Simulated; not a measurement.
# CH2N (SMILES C=[N]) at RPA@PBE/def2-TZVPP

Aim: the electronic atomisation energy of CH2N at RPA@PBE/def2-TZVPP, from 4 runs. 

The results are computed with an electronic-structure code.

50 further runs of the same task are left out: 50 set aside as unsound or not needed.

### Step 1. The molecule

CH2N has 4 atoms, charge 0, and is taken as a doublet. SMILES: `C=[N]`. The coordinates come from a PBE0-D4/def2-TZVP relaxation.

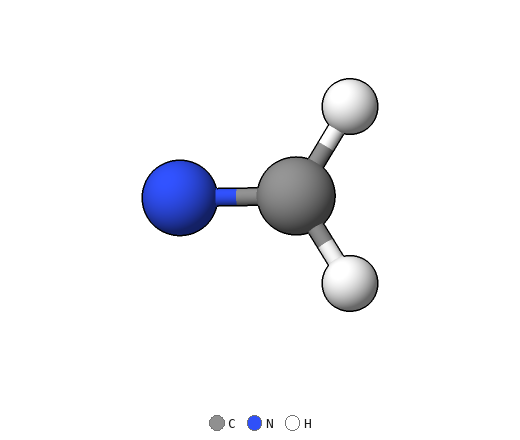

The structure, seen from a chosen angle (carbon grey, nitrogen blue, hydrogen white).

### Step 2. A single-point energy at RPA@PBE/def2-TZVPP

Input file run.yaml:

```yaml
crystal:
  periodic: [false, false, false]
  atoms:
    - symbol: C
      position_ang: [-0.013600, -0.011010, -0.014470]
    - symbol: "N"
      position_ang: [0.727340, 0.588370, 0.773760]
    - symbol: H
      position_ang: [-0.870960, 0.487800, -0.486820]
    - symbol: H
      position_ang: [0.157230, -1.065160, -0.272460]
basis:
  gaussian:
    orbitals: def2-TZVPP
magnetization:
  spin_polarized: true
  initial_magnetization: 1
hamiltonian:
  xc: {name: PBE}
correlation:
  method: rpa
  frozen_orbitals: {C: 1, H: 0, "N": 1}
accuracy: high
```

Run with:

```sh
dft run run.yaml --threads 1 --pin off --max-ram 3480MiB --events-out events.jsonl --progress --plain --runs-dir runs
```

The log of the run:

```text
Warning: RAYON_NUM_THREADS=1 ignored (pool sized by the plan → 1); use --threads N
Functional definition: PBE
  name "PBE"
  parameter kappa = 0.804
  parameter beta = 0.06672455060314922
  exchange = pbe_x(kappa = kappa, mu = beta*pi^2/3)
  correlation = pbe_c(beta = beta)
1485 factors; integrals over basis functions are off by at most 3.7e-9 eV
mean field evaluation 1: about -2550.9483 eV, gradient 3.0e1 eV
mean field evaluation 2: about -2550.9478 eV, gradient 3.0e1 eV
mean field evaluation 4: about -2554.4825 eV, gradient 1.2e1 eV
mean field evaluation 8: about -2555.1509 eV, gradient 4.0e-1 eV
mean field evaluation 16: about -2555.1520 eV, gradient 3.2e-5 eV
mean field -2555.15198487 eV, -93.9001034998 hartree, gradient 2.7e-8 eV, S^2 0.756659; 0 other end points of the search recorded, 0 dependent functions left out
2 core orbitals not correlated: weight in the atoms' cores, before any rotation towards them, 1.000 or more for the frozen orbitals, at most 0.000 for the correlated occupied ones
reference -2542.69362937 eV, -93.4422673797 hartree; 6, 5 occupied and 82, 83 virtual orbitals, 1485 factors
Total energy: -2557.68041541 eV, -93.9930216081 hartree
```

Wall time 5.7 s (1 thread of Arm Neoverse V2, shared host); peak memory 0.26 GiB.

### Step 3. The C atom

Input file run.yaml:

```yaml
crystal:
  periodic: [false, false, false]
  atoms:
    - {symbol: C, position_ang: [0.000000, 0.000000, 0.000000]}
basis:
  gaussian: {orbitals: def2-TZVPP}
magnetization: {spin_polarized: true, initial_magnetization: 2}
hamiltonian: {xc: pbe}
correlation: {method: rpa, frozen_orbitals: {C: 1}}
accuracy: high
```

Run the same way, it converges to -37.85397 Eh (log not shown).

### Step 4. The H atom, same level

Input file run.yaml:

```yaml
crystal:
  periodic: [false, false, false]
  atoms:
    - symbol: H
      position_ang: [0.000000, 0.000000, 0.000000]
basis:
  gaussian:
    orbitals: def2-TZVPP
correlation:
  method: rpa
  frozen_orbitals: {H: 0}
hamiltonian:
  xc: pbe
accuracy: high
magnetization:
  spin_polarized: true
  initial_magnetization: 1
```

Run the same way, it converges to -0.51761 Eh (log not shown).

### Step 5. The N atom, same level

Input file job.yaml:

```yaml
crystal:
  periodic: [false, false, false]
  atoms:
    - {symbol: N, position_ang: [0.000000, 0.000000, 0.000000]}
basis:
  gaussian:
    orbitals: def2-TZVPP
magnetization:
  spin_polarized: true
  initial_magnetization: 3
hamiltonian:
  xc: pbe
correlation:
  method: rpa
  frozen_orbitals: {"N": 1}
accuracy: high
```

Run the same way, it converges to -54.59165 Eh (log not shown).

### Step 6. What came out

Level: RPA@PBE/def2-TZVPP, 2 core orbitals frozen.

| quantity | value |
| --- | --- |
| molecule: total energy | -93.99302 Eh |
| molecule: RPA correlation energy (valence) | -550.8 mEh |
| molecule: ⟨S²⟩ of the reference determinant | 0.757 |
| C atom: total energy | -37.85397 Eh |
| C atom: RPA correlation energy (valence) | -165.8 mEh |
| C atom: ⟨S²⟩ of the reference determinant | 2.003 |
| H atom: total energy | -0.51761 Eh |
| H atom: RPA correlation energy | -18.2 mEh |
| H atom: ⟨S²⟩ of the reference determinant | 0.750 |
| N atom: total energy | -54.59165 Eh |
| N atom: RPA correlation energy (valence) | -193.3 mEh |
| N atom: ⟨S²⟩ of the reference determinant | 3.752 |
| electronic atomisation energy | 13.937 eV |

What this shows: Taking the molecule apart into free atoms costs 13.94 eV (1345 kJ/mol), before zero-point energy and without spin-orbit coupling.
